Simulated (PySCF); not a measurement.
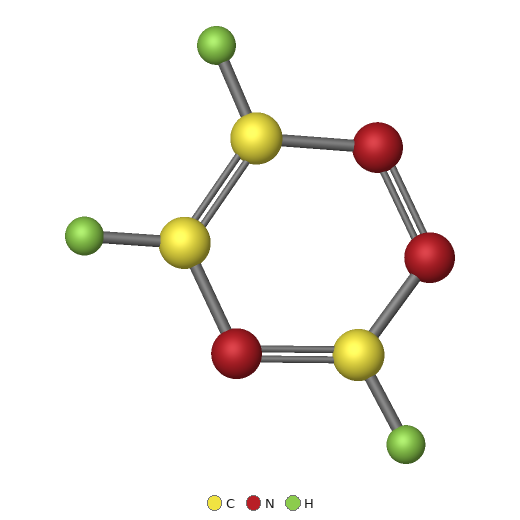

Rendered structure (ball-and-stick style). Double and triple bonds are drawn as two and three sticks.

Computed geometry: PBE0-D3(BJ)/def2-SVP optimisation. No frequency run is at hand to confirm it as a minimum.

What does the picture show?

Formula C₃H₃N₃. SMILES: `c1cnncn1`. Independent rings (smallest set): 1 of 6 members, 1 of them aromatic. This geometry has Cs symmetry. All atoms lie on one plane. Coordination: 3 C trigonal planar; 3 N bent.

The parts below concern this one geometry. Atoms keep their numbers from picture to picture.

Geometry

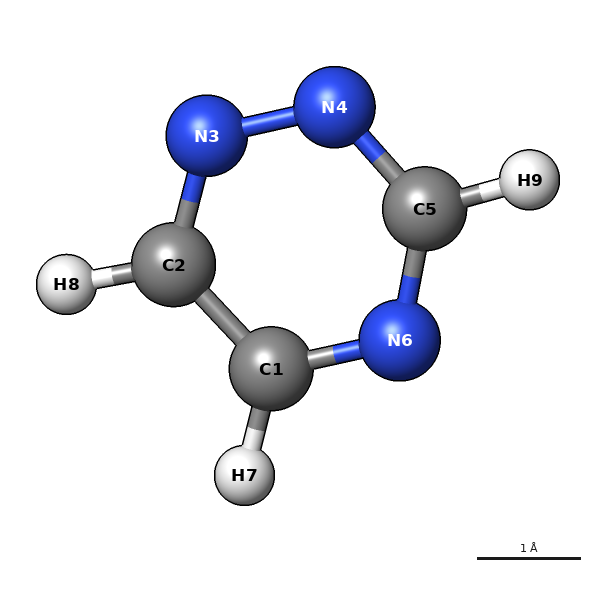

The atoms are numbered. No frequency run is at hand to confirm it as a minimum.

Estimate the angles C2–C1–N6, C2–C1–H7, N6–C1–H7, C1–C2–N3, C1–C2–H8, N3–C2–H8, C2–N3–N4, N3–N4–C5, N4–C5–N6, N4–C5–H9, N6–C5–H9, C1–N6–C5.

| angle | degrees |
| --- | --- |
| C2–C1–N6 | 120.3 |
| C2–C1–H7 | 121.6 |
| N6–C1–H7 | 118.1 |
| C1–C2–N3 | 121.2 |
| C1–C2–H8 | 122.3 |
| N3–C2–H8 | 116.5 |
| C2–N3–N4 | 118.7 |
| N3–N4–C5 | 118.5 |
| N4–C5–N6 | 126.5 |
| N4–C5–H9 | 115.8 |
| N6–C5–H9 | 117.7 |
| C1–N6–C5 | 114.8 |

Dipole moment

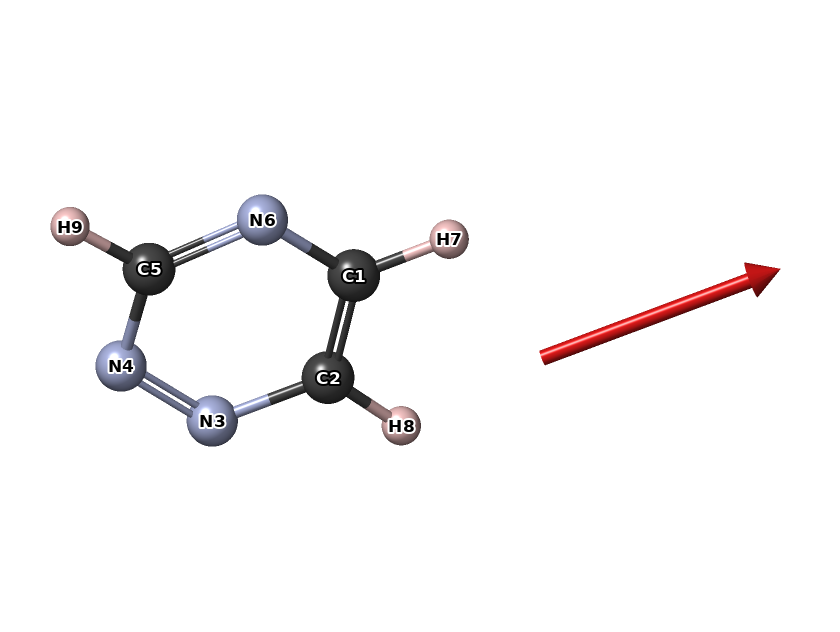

The arrow beside the molecule shows the direction of the dipole moment, from the negative to the positive end (its length means nothing). No frequency run is at hand to confirm it as a minimum. Properties computed with mPW1PW91/pcSseg-2, gas phase (PySCF 2.14.0).

**Estimate the dipole moment.**

2.63 D; it points from the side of N4, H9 to the side of H7 (the outermost atoms at the two ends).

Ring current

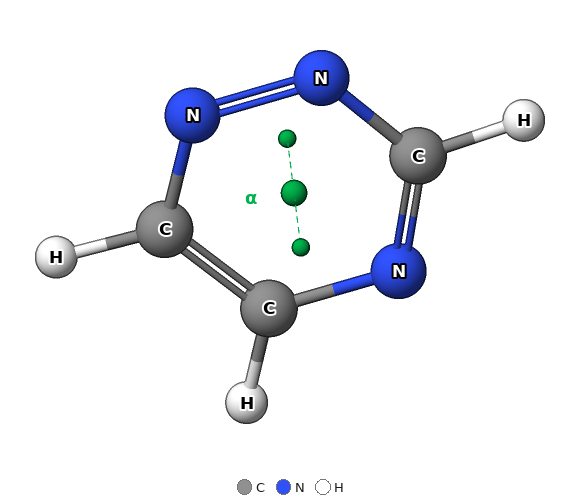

The small points mark where nucleus-independent chemical shifts (NICS) were computed: at the centre of each lettered ring and 1 Å above and below it. No frequency run is at hand to confirm it as a minimum. Level of theory: GIAO B97-D/pcSseg-2 NMR shielding, non-relativistic, gas phase (PySCF 2.14.0).

Give NICS(0), NICS(1) and the out-of-plane component NICS(1)zz for each ring (means of the two sides).

| ring | members | NICS(0) | NICS(1) | NICS(1)zz |
| --- | --- | --- | --- | --- |
| α | C3N3 | −3.5 | −9.8 | −27.1 |

Values in ppm.

**What do the values say about the ring currents?**

Ring α: diatropic, as in an aromatic ring. NICS is one index among several.

NMR shielding

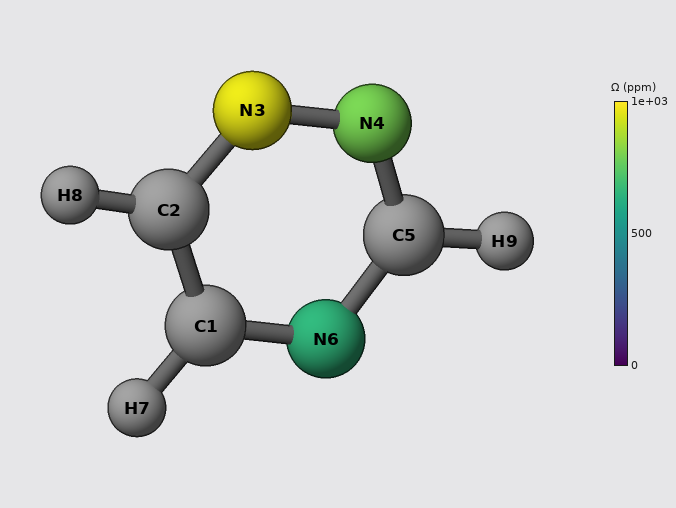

The N atoms are coloured by the span of their shielding tensor. No frequency run is at hand to confirm it as a minimum. Properties computed with GIAO PBE0/pcSseg-2 NMR shielding, non-relativistic, gas phase (PySCF 2.14.0). Principal shieldings σ11 ≤ σ22 ≤ σ33, span Ω = σ33 − σ11, skew κ = 3(σiso − σ22)/Ω.

**Which N atom has the most anisotropic shielding?**

N3, with a span of 964 ppm.

Give the shielding tensors of the N atoms.

```json
{"atom": "N3", "σ11": "−715.7", "σ22": "−257.5", "σ33": "248.4", "σiso": "−241.6", "Ω": "964.1", "κ": "0.05"}
{"atom": "N4", "σ11": "−562.8", "σ22": "−240.5", "σ33": "233.3", "σiso": "−190.0", "Ω": "796.1", "κ": "0.19"}
{"atom": "N6", "σ11": "−351.0", "σ22": "−167.6", "σ33": "301.4", "σiso": "−72.4", "Ω": "652.5", "κ": "0.44"}
```

Shieldings and span in ppm.

Wall-clock times with 9 atoms in the input: PBE0/pcSseg-2 NMR shielding, 25 s; mPW1PW91/pcSseg-2 NMR shielding, 26 s; PBE0-D3(BJ)/def2-SVP geometry optimisation, 26 s; B97-D/pcSseg-2 NMR shielding, 38 s. They ran on one thread (processor not recorded). This isn't a like-for-like benchmark.
